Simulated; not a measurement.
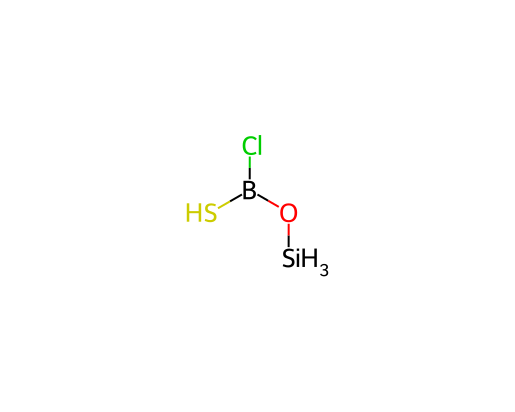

Question: Write the SMILES.

Answer: [SiH3]OB(S)Cl

Question: Give the formula, hydrogens included.

Answer: BClH4OSSi.

More results for the same structure follow; atom numbers are the same in all pictures, views and colours differ. Computed geometry: PBE0-D4/def2-TZVP optimisation.

**Geometry**

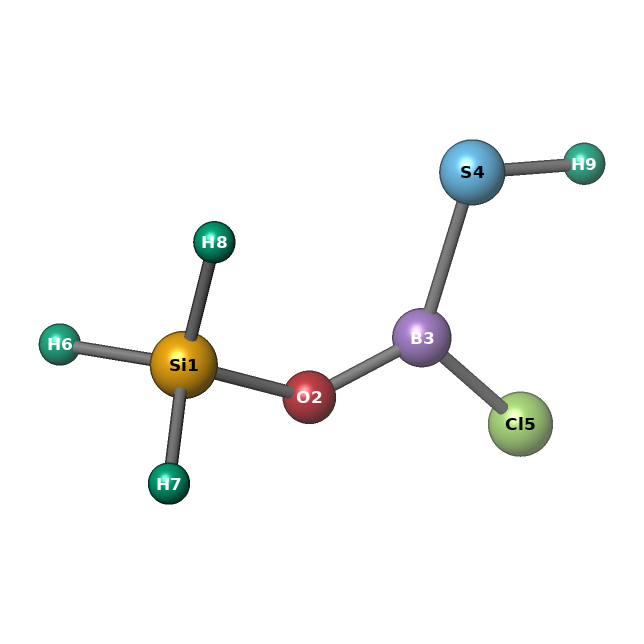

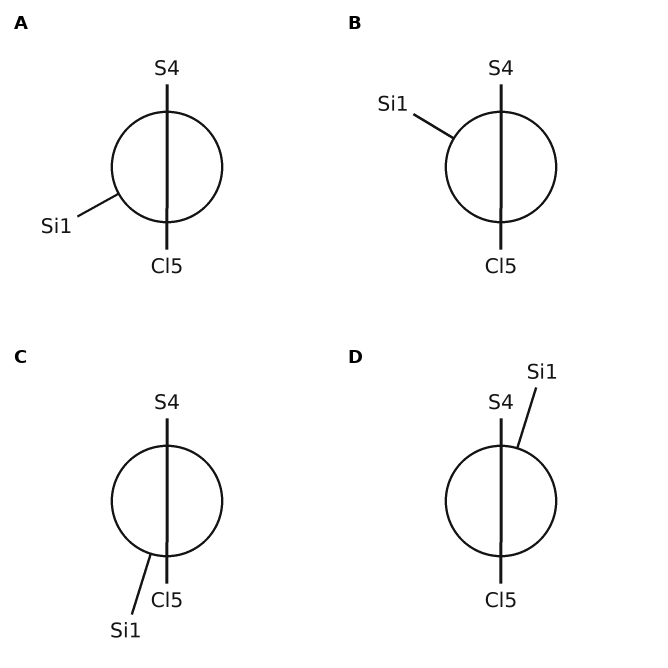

Distant atoms are faded towards the background colour. Bonds that would overlap in a projection are set slightly apart.

Question: Which Newman projection shows the view along B3–O2, with B3 in front?

Answer: D. The torsion angle Cl5–B3–O2–Si1 is −179°, antiperiplanar (anti).

**Dipole moment**

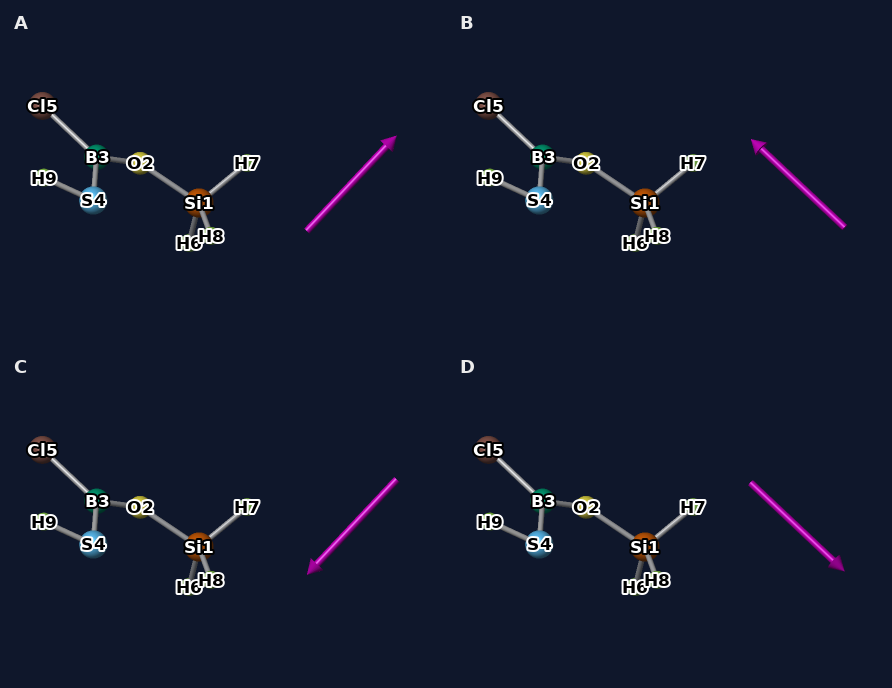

The same molecule four times, each with an arrow. Method: RKS PBE0-D4/def2-TZVP.

Question: Which arrow points along the dipole moment, from the negative to the positive end?

Answer: D. The dipole moment is 1.12 D; it points from the side of Cl5 to the side of H8 (the outermost atoms at the two ends).

**Vibrations**

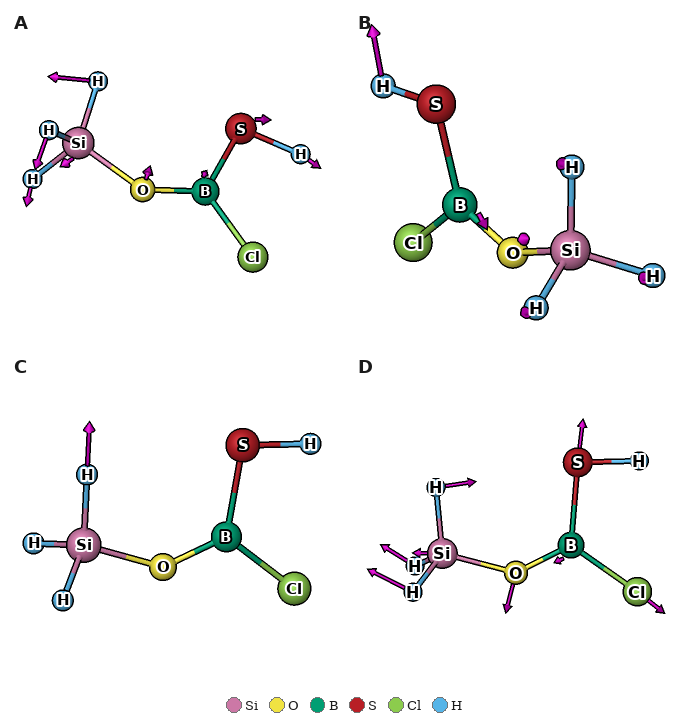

4 normal modes of one molecule or complex, as arrows. Harmonic vibrations computed with RKS PBE0-D4/def2-TZVP at a stationary point of the same level.

Question: Match the panels to the wavenumbers 99 cm⁻¹, 476 cm⁻¹, 881 cm⁻¹, 2238 cm⁻¹.

Answer: A: 99 cm⁻¹
B: 881 cm⁻¹
C: 2238 cm⁻¹, Si–H stretching
D: 476 cm⁻¹

**Charges**

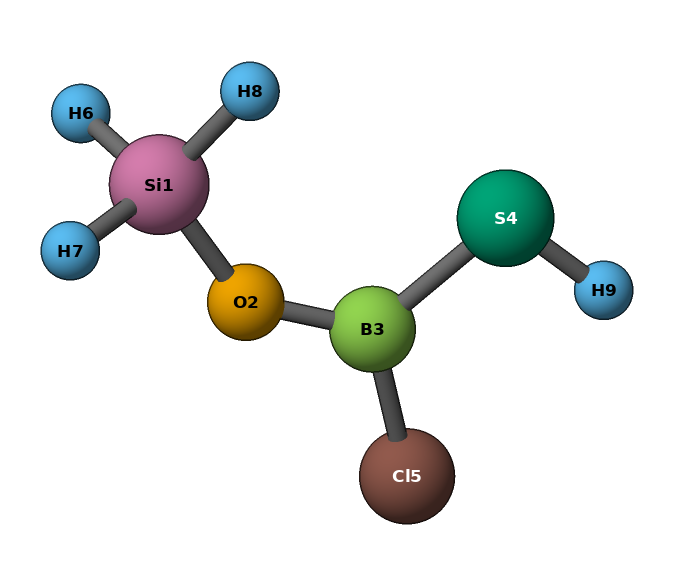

The questions are on Mulliken charges. Properties computed with RKS PBE0-D4/def2-TZVP.

Give the Mulliken charges atom by atom.

```
atom  value (e)
 Si1       0.26
  O2      −0.27
  B3       0.25
  S4      −0.23
 Cl5      −0.15
  H6      −0.02
  H7      −0.02
  H8      −0.01
  H9       0.18
```

Mulliken values depend strongly on the basis set and can even reverse the polarity of a bond.

Wall times with 9 atoms in the input: PBE0-D4/def2-TZVP relaxation, 34 s; PBE0-D4/def2-TZVP vibrational analysis, 2.2 min. They ran on 4 threads of Arm Neoverse V1. Launch command: `dft run in.yaml --threads 4 --pin off --events-out ev --progress --plain --max-ram 10444MiB`. This isn't a like-for-like benchmark. The hosts were shared, and the program was a development build.
